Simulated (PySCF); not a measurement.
**Atomic calculation for Mo**

Mo, configuration 1s2 2s2 2p6 3s2 3p6 3d10 4s2 4p6 4d4 5s1 6s1, multiplicity 7. Computed at this level: unrestricted HF, aug-cc-pVTZ-PP with ECP28, scalar-relativistic core potential (PySCF).

**Summary**

- outcome: converged
- total energy (valence electrons, under a core potential): −67.144965 hartree
- ⟨S²⟩: 12.003
- ⟨L²⟩: 6.03
- SCF iterations: 8
- hardware: 1 CPU thread, shared host
- CPU time: 14 s (integrals apart)

**Remarks**

The driver held the occupations shell by shell, and empty d levels lie below the filled 6s. The script shown fixes the counts by irreducible representation only, so by itself it can fall to another configuration. This is not the ground configuration of the species. Limits: unstable response matrix: no polarizability.

**Input file**
```python
from pyscf import gto, scf, dft, mp, cc
mol = gto.M(atom="Mo 0 0 0", charge=0, spin=6, symmetry="D2h",
            basis="aug-cc-pVTZ-PP",
            ecp="aug-cc-pVTZ-PP")
mf = scf.UHF(mol)
mf.irrep_nelec = {'Ag': (4, 1), 'B1g': (1, 0), 'B2g': (1, 0), 'B3g': (1, 0), 'B1u': (1, 1), 'B2u': (1, 1), 'B3u': (1, 1)}
mf.kernel()
```

The script is an equivalent of what the driver set up; the driver started from orbitals of its own, so the log can be shorter than this script's would be, and it computed the properties (radii, ⟨L²⟩, response) afterwards. It held the occupations shell by shell, which the script's counts by irreducible representation don't always enforce.

**The program's output (extracts)**
```
damping factor = 0
level_shift factor = 0
DIIS = <class 'pyscf.scf.diis.CDIIS'>
diis_start_cycle = 1
diis_space = 10
diis_damp = 0
SCF conv_tol = 1e-09
SCF conv_tol_grad = None
number electrons alpha = 10  beta = 4
cycle= 1 E= -67.1447569093078  delta_E= -0.00483  |g|= 0.024  |ddm|= 0.0479
cycle= 2 E= -67.1449508911662  delta_E= -0.000194  |g|= 0.00557  |ddm|= 0.0137
cycle= 3 E= -67.1449638920158  delta_E= -1.3e-05  |g|= 0.000374  |ddm|= 0.00934
cycle= 4 E= -67.1449645016871  delta_E= -6.1e-07  |g|= 0.000171  |ddm|= 0.00446
cycle= 5 E= -67.1449648030448  delta_E= -3.01e-07  |g|= 9.66e-05  |ddm|= 0.00338
cycle= 6 E= -67.1449650539252  delta_E= -2.51e-07  |g|= 3.81e-05  |ddm|= 0.00506
cycle= 7 E= -67.1449650886782  delta_E= -3.48e-08  |g|= 4.61e-06  |ddm|= 0.00249
cycle= 8 E= -67.1449650887841  delta_E= -1.06e-10  |g|= 4.05e-07  |ddm|= 0.000126
converged SCF energy = -67.1449650887841  <S^2> = 12.003496  2S+1 = 7.0009987
```

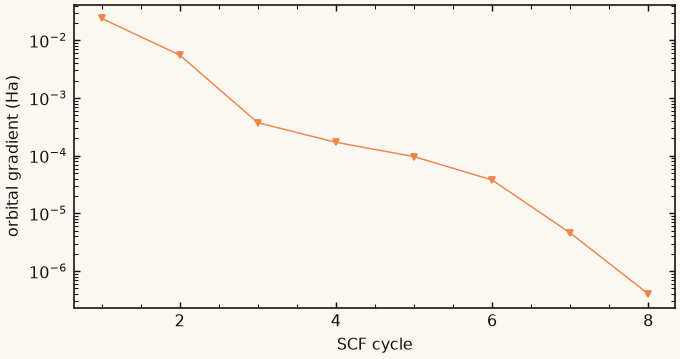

Convergence: orbital gradient against the SCF cycle. The residual falls at every step. It goes from 0.024 to 4.0×10⁻⁷ in 8 steps.

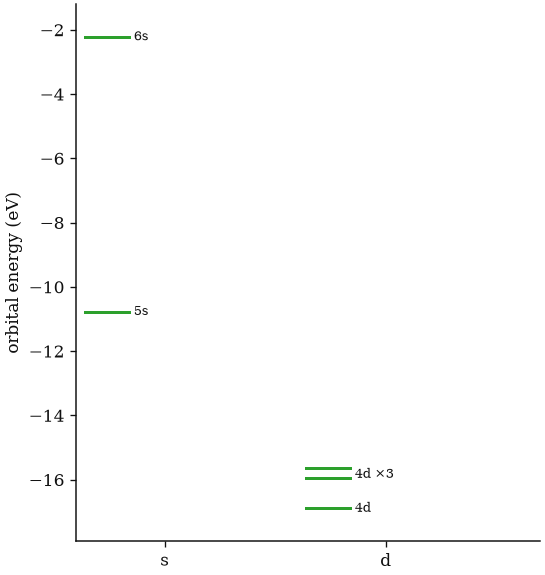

Orbital energies of the mean field, from the top down to −16.9 eV, by angular momentum, α spin at the left of each column and β at the right; ×n counts the orbitals under one label. Empty levels that the record names by l alone aren't drawn. The highest filled orbital is 6s α at −2.22 eV, the lowest empty one d α at −3.07 eV.

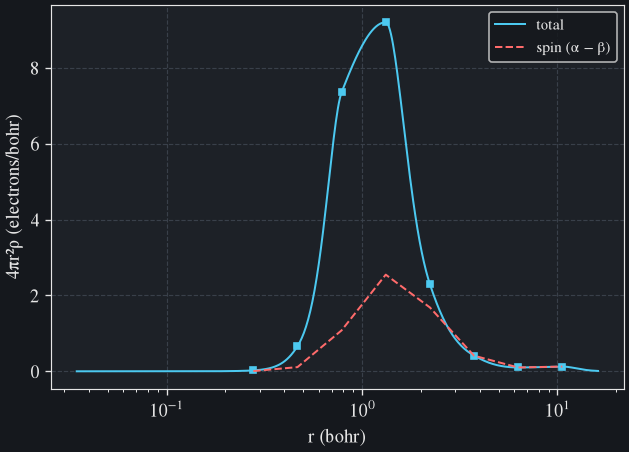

Spherically averaged radial density 4πr²ρ of the mean field (valence electrons alone, under a core potential) and its spin part; markers are the stored points, which are sparse, and the line is a monotone interpolation between them. The largest stored value is 9.20 electrons/bohr at r = 1.3 bohr. Root-mean-square radii of the shells: 4s 1.19, 4p 1.33, 4d 1.92, 5s 3.40, 6s 9.90 bohr.
